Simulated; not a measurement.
## Single-point calculation of PtSe

System: PtSe (F-43m, 2 atoms in the cell).
Method: DFT, PBEsol, plane waves, PAW, no spin polarisation.

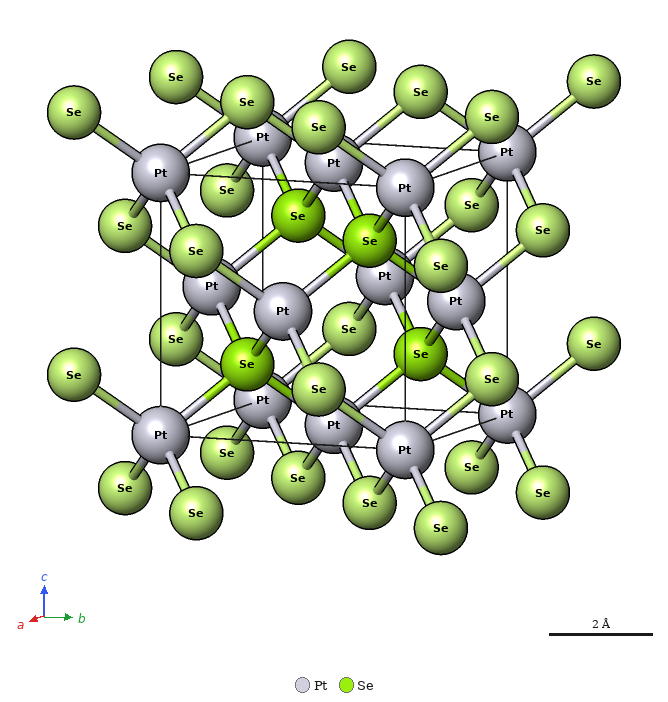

*The structure (ball-and-stick view of the cell 4 times as large as that of the calculation, set on its symmetry axes, seen slightly off an axis; neighbours outside the cell are drawn fainter). An atom can appear more than once, as a periodic image.*

Near neighbours in the periodic cell (some may lie outside the picture): Pt has 4 Se at 2.24 Å; Se has 4 Pt at 2.24 Å.

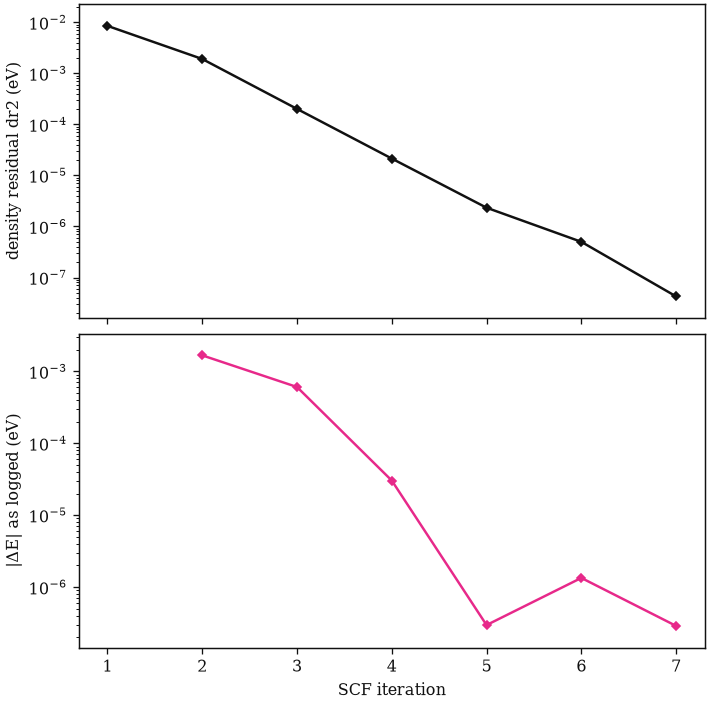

*Convergence of the self-consistent field: density residual dr2 and size of the energy change against the SCF iteration.*

The residual falls at every step.

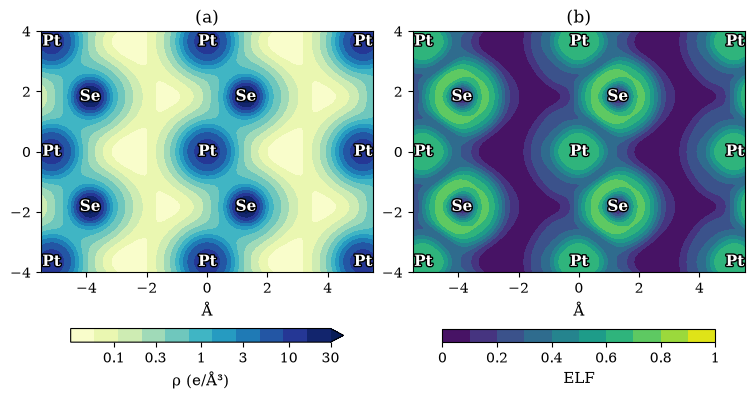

*(a) valence charge density (pseudo); (b) electron localisation function on the (101) plane of the conventional cell.*

Atoms in the plane: Pt and Se. Pt–Se (2.24 Å): ρ at the midpoint is about 0.93 e/Å³; the ELF is about 0.40 at the midpoint. Away from the nuclei the density in this plane falls to 0.03 e/Å³ at its lowest. The strong features right at Pt lie inside the PAW spheres (semicore, d or f shells) and say nothing about bonding. Core electrons are frozen (PAW), so the fields are smoothed inside the atomic spheres.

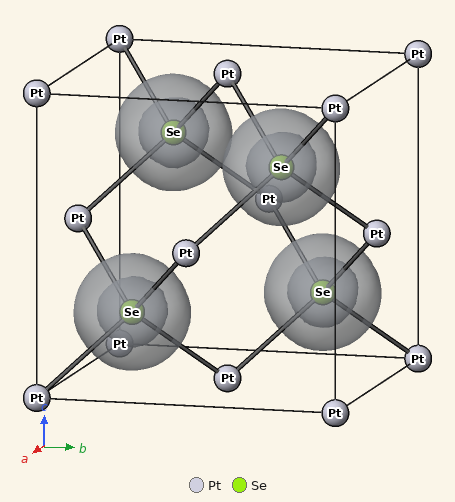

*Isosurface of the ELF at 0.65 (grey), seen slightly off an axis. Only the valence region is drawn (cores and ρ < 0.01 e/Å³ removed). Sticks mark near contacts. The outline is the cell set on symmetry axes.*

Values along the shortest contacts: Pt–Se (2.24 Å): the ELF is about 0.40 at the midpoint.

These pictures come from the run below.

The input
```yaml
crystal:
  lattice:
    - [0.0, 2.5839119082, 2.5839119082]
    - [2.5839119082, 0.0, 2.5839119082]
    - [2.5839119082, 2.5839119082, 0.0]
  atoms:
    - { symbol: Pt, position: [0.0, 0.0, 0.0] }
    - { symbol: Se, position: [0.25, 0.25, 0.25] }
kpoints:
  mp_grid: { grid: [13, 13, 13] }
scf:
  occupations: { method: tetrahedron }
hamiltonian:
  xc: pbesol
  pseudopotentials: { kind: paw }
output:
  forces: true
  stress: true
  eigenvalues: true
  populations: true
  write_density: true
  write_potential: true
  elf: true
  volumetric_format: npy
```

Launched with:
```bash
dft run input.yaml --threads 1 --pin off --max-ram 2048MiB --backend cpu --events-out ev --progress --plain --runs-dir out
```

Log
```
Warning: output.forces, output.stress, relax.cell or npt_langevin: where a Kohn–Sham band that disperses or a degenerate level is filled in part under the method tetrahedron, the forces or the stress that this run publishes need not agree with its energy (scf.occupations.method in the input reference, under Limitations); prefer a smearing scheme for the forces or the stress
Engine: dft, aarch64-unknown-linux-gnu
Pseudopotentials: kind: paw
Pseudopotential: Pt, paw, valence charge 18, recommended cutoff 420 eV (normal), Pt.paw
Pseudopotential: Se, paw, valence charge 16, recommended cutoff 420 eV (normal), Se.paw
Functional definition: PBEsol
  exchange = pbesol_x
  correlation = pbesol_c
Crystal: 2 atoms, lattice volume = 34.503 Å³
Basis set: ecut = 420 eV, 645 PW (Γ), exchange–correlation on 50×50×50 points (8 copies of the dense FFT grid, shifted against one another)
Bands: 21, of which v1, the nominal top of the filled ones, is band 17 counted from 1 (16 counted from 0)
Symmetry: 24 space group operations
Space group: F-43m (ITA 216), of the structure as read, at distance tolerance 3.3e-5 Å
k-points: 84 of 2197 (time reversal used)
Non-local potential: Pt, projectors of the file, l = 0: 3, l = 1: 2, l = 2: 2, l = 3: 1
Non-local potential: Se, projectors of the file, l = 0: 2, l = 1: 2, l = 2: 3, l = 3: 1
PAW form: soft (Blöchl's): semilocal exchange-correlation on the pseudo side does not see the compensation charge
PAW frozen core: Pt, regenerated for the run's functional, and the local potential with it (the file was generated under x = pbe(κ = 0.804, μ = 0.2195149727645171), c = pbe(β = 0.06672455060314922))
PAW frozen core: Se, regenerated for the run's functional, and the local potential with it (the file was generated under x = pbe(κ = 0.804, μ = 0.2195149727645171), c = pbe(β = 0.06672455060314922))
PAW one-centre angular grid: Pt, 590 points (default); XC on 64 Gauss nodes
PAW one-centre angular grid: Se, 590 points (default); XC on 64 Gauss nodes
Initial density: superposition of atomic densities (neutral atoms: chi_scale 0, normalization atom), corrected by the library's trained network
Initial wavefunctions: pseudopotential atomic-orbital guess
Functional: x = pbesol(κ = 0.804, μ = 0.12345679012345678), c = pbesol(β = 0.046)
SCF iter   1: F=—  HF=-17806.651477 eV  |F-HF|=—  |Δ(HF+E_count)|=         —  Δρ=6.22e-3  dr2=8.51e-3  ethr=1.77e-3  ⟨swp⟩=6.1  Hψ=8540  notcnv=0
preconditioner: auto → Kerker (q_TF=auto, 2.722 Å⁻¹)  [metal: no gap  n_scr=14 (ndim 8)  ℏωp=25.3 eV  f_vac=0.020]
SCF iter   2: F=—  HF=-17806.649802 eV  |F-HF|=—  |Δ(HF+E_count)|=   1.67e-3  Δρ=3.15e-3  dr2=1.91e-3  ethr=2.50e-5  ⟨swp⟩=2.0  Hψ=3405  notcnv=0  defer=23
SCF iter   3: F=—  HF=-17806.649196 eV  |F-HF|=—  |Δ(HF+E_count)|=   6.06e-4  Δρ=7.56e-4  dr2=2.01e-4  ethr=5.61e-6  ⟨swp⟩=2.0  Hψ=2436  notcnv=0  defer=23
SCF iter   4: F=—  HF=-17806.649166 eV  |F-HF|=—  |Δ(HF+E_count)|=   3.03e-5  Δρ=2.20e-4  dr2=2.14e-5  ethr=5.92e-7  ⟨swp⟩=2.1  Hψ=2721  notcnv=0  defer=23
SCF iter   5: F=—  HF=-17806.649166 eV  |F-HF|=—  |Δ(HF+E_count)|=   2.96e-7  Δρ=7.61e-5  dr2=2.33e-6  ethr=6.29e-8  ⟨swp⟩=2.0  Hψ=3136  notcnv=0  defer=23
SCF iter   6: F=—  HF=-17806.649167 eV  |F-HF|=—  |Δ(HF+E_count)|=   1.34e-6  Δρ=3.48e-5  dr2=5.00e-7  ethr=6.84e-9  ⟨swp⟩=2.0  Hψ=3149  notcnv=0  defer=23
SCF iter   7: F=-17806.649167 eV  HF=-17806.649167 eV  |F-HF|=3.43e-8  |Δ(HF+E_count)|=   2.88e-7  Δρ=1.17e-5  dr2=4.26e-8  ethr=2.94e-10  ⟨swp⟩=6.4  Hψ=11933  notcnv=0
SCF 1 converged in 7 iterations: F = -17806.649167 eV  dr2 = 4.26e-8
  greatest PAW one-centre occupation: 1.000 electrons in one spin orbital (limit 2), on the Pt atom at site 0 (counted from 0), in its partial waves of l = 0
SCF converged after 7 iterations
Stability not checked: this state was not tested for a lower state beside it, because cold or Methfessel-Paxton smearing, or corrected tetrahedra, fill the levels in a way that the test cannot read (fill_not_monotonic; see scf.lower_state_search)
Free energy (F): -17806.649167 eV
Harris-Foulkes:  -17806.649167 eV  (|F-HF|=3.43e-8)
Internal energy: -17806.649159 eV  (E = F + TS)
E sigma→0 (E₀):  -17806.649167 eV
Entropy (-TS):   -0.000008 eV (-0.004 meV/atom)
Fermi energy:    17.567984 eV
--- Per-component energies (eV) ---
  E_band       = -521.508104
  E_kinetic    = 771.954400
  E_local      = -4157.127689  (includes V_loc(G=0)·N_el)
  E_nonlocal   = -385.568088
  E_hartree    = 1867.814438
  E_xc         = -368.603197
  E_vxc        = -407.072977  (∫ρ·V_xc dr)
  E_paw        = -11188.042167  (= ΣΔE_a)
  E_vpaw       = -79.317899  (= ΣTr[D̂ρ^β])
  E_aug_tail   = -0.000435  (compensation charges beyond the density's cutoff)
  E_ewald      = -4348.371852
  E_core_change = 1.295432  (= ΣΔE_core)
  E_smearing   = -0.000008  (= −TS)
  E_closure    = 0.000000  (closes the sum)
  Σ components = -17806.649167   (vs F -17806.649167, Δ=0.00e0)
--- Forces (eV/Å), atoms counted from 1 ---
  atom   1  Pt    -0.00000000     0.00000000    -0.00000000
  atom   2  Se    -0.00000000     0.00000000     0.00000000
  max |Σ_I F_I| component: 4.16e-16 eV/Å
--- Stress (GPa, compression-positive) ---
       51.760273       0.000000       0.000000
        0.000000      51.760273      -0.000000
        0.000000      -0.000000      51.760273
  P = ⅓ Tr σ = 51.7603 GPa (517.603 kbar)
--- Band table (eV; the first three rows and the last of 84) ---
  k-point 0: bands = ["-81.8568", "-36.1905", "-36.1905", "-36.1905", "-31.9986", "-31.9986", "-31.9957", "-31.9957", "-31.9957", "0.4429", "9.7402", "9.7402", "9.7402", "13.1593", "13.1593", "18.8601", "21.0209", "21.0209", "21.0209", "24.5947", "24.5947"]
  k-point 1: bands = ["-81.8567", "-36.1911", "-36.1906", "-36.1906", "-31.9990", "-31.9990", "-31.9969", "-31.9955", "-31.9955", "0.5070", "9.6781", "9.7762", "9.7762", "13.1420", "13.1420", "18.9204", "20.6828", "20.8927", "20.8927", "24.3674", "24.7194"]
  k-point 2: bands = ["-81.8566", "-36.1925", "-36.1906", "-36.1906", "-32.0003", "-31.9999", "-31.9999", "-31.9953", "-31.9953", "0.6888", "9.5295", "9.8732", "9.8732", "13.1098", "13.1098", "18.5478", "20.3364", "20.5212", "20.5212", "24.0756", "25.0571"]
  k-point 83: bands = ["-81.8559", "-36.1981", "-36.1941", "-36.1921", "-32.0177", "-32.0084", "-32.0069", "-31.9972", "-31.9944", "2.1117", "9.5857", "10.0164", "11.4121", "12.8612", "13.2577", "14.0576", "15.2129", "16.9677", "24.5190", "25.1389", "25.5983"]
--- Löwdin populations: 2 sites ---
  site symbol       q [e]
     0     Pt     17.6219
     1     Se     16.0683
  spilling = 0.009111 (of n_electrons = 34.000000)
```

File populations.tsv
```
# site	symbol	l	j	q
# orbitals = lowdin
# n_electrons = 34.000000
# spilling = 0.009111
0	Pt	0_5S	-	1.971957
0	Pt	0_6S	-	0.690268
0	Pt	1_5P	-	5.988051
0	Pt	2_5D	-	8.971607
1	Se	0_4S	-	1.757579
1	Se	1_4P	-	4.311035
1	Se	2_3D	-	9.999721
```

File rho_z.tsv
```
# z_ang	rho[e/angstrom^3]
# format = dft-planar-average/11
# lattice	0.000000000	2.583911908	2.583911908
# lattice	2.583911908	0.000000000	2.583911908
# lattice	2.583911908	2.583911908	0.000000000
# sites	2
# site	78	0.000000000	0.000000000	0.000000000
# site	34	1.291955954	1.291955954	1.291955954
0.000000	1.550556e0
0.146168	1.592435e0
0.292336	1.609905e0
0.438504	1.661416e0
0.584673	1.798628e0
0.730841	1.978175e0
0.877009	2.031988e0
1.023177	1.817980e0
1.169345	1.388911e0
1.315513	9.358110e-1
1.461681	5.996575e-1
1.607849	3.993265e-1
1.754018	2.925196e-1
1.900186	2.376439e-1
2.046354	2.091631e-1
2.192522	1.967875e-1
2.338690	2.014824e-1
2.484858	2.288981e-1
2.631026	2.914939e-1
2.777194	4.081558e-1
2.923363	5.877753e-1
3.069531	8.169443e-1
3.215699	1.062979e0
3.361867	1.285118e0
3.508035	1.451435e0
```

File v_z.tsv
```
# z_ang	v_es[eV]	v_tot[eV]
# format = dft-planar-average/11
# xc	pbesol
# density_cutoff_ev	1680
# datasets	Pt=:simpson_from_first_knot:soft:shift=-937721	Se=:simpson_from_first_knot:soft:shift=-935943
# lattice	0.000000000	2.583911908	2.583911908
# lattice	2.583911908	0.000000000	2.583911908
# lattice	2.583911908	2.583911908	0.000000000
# sites	2
# site	78	0.000000000	0.000000000	0.000000000
# site	34	1.291955954	1.291955954	1.291955954
0.000000	1.065523e-1	-1.465092e1
0.146168	-6.096334e-1	-1.565089e1
0.292336	-2.807983e-1	-1.543832e1
0.438504	9.339514e-1	-1.417027e1
0.584673	2.780886e0	-1.209302e1
0.730841	4.998355e0	-9.472996e0
0.877009	7.288993e0	-6.634247e0
1.023177	9.321320e0	-3.941139e0
1.169345	1.086475e1	-1.657495e0
1.315513	1.196377e1	2.142852e-1
1.461681	1.289167e1	1.896895e0
1.607849	1.387767e1	3.569836e0
1.754018	1.505962e1	5.333117e0
1.900186	1.639300e1	7.124359e0
2.046354	1.756048e1	8.589792e0
2.192522	1.818605e1	9.332837e0
2.338690	1.818586e1	9.303802e0
2.484858	1.757385e1	8.491839e0
2.631026	1.620621e1	6.666863e0
2.777194	1.411061e1	3.865800e0
2.923363	1.155695e1	4.549163e-1
3.069531	8.868968e0	-3.146720e0
3.215699	6.290580e0	-6.603070e0
3.361867	3.903853e0	-9.762981e0
3.508035	1.741693e0	-1.255575e1
```

Results in brief

| quantity | value |
| --- | --- |
| outcome | converged |
| space group (tolerance 0.01 Å) | F-43m (216) |
| electrons treated | 34 |
| free energy | −17806.6492 eV |
| Fermi energy | 17.568 eV |
| pressure | 51.76 GPa |
| largest force (length of the vector) | under 0.001 eV/Å |
| hardware | 1 thread of Arm Neoverse V2, 112 GiB of memory available, shared host |
| wall time | 5.6 s |
| peak memory | 0.35 GiB |

Remarks

Settings chosen away from the usual ones: scf.occupations.width = null, scf.occupations.method = "tetrahedron". The program warns: forces and stress from tetrahedron occupations may miss the slope of the energy. Spin–orbit coupling is left out, which matters for Pt. The cell is under a pressure of 52 GPa at this level, so it is not at its equilibrium volume.
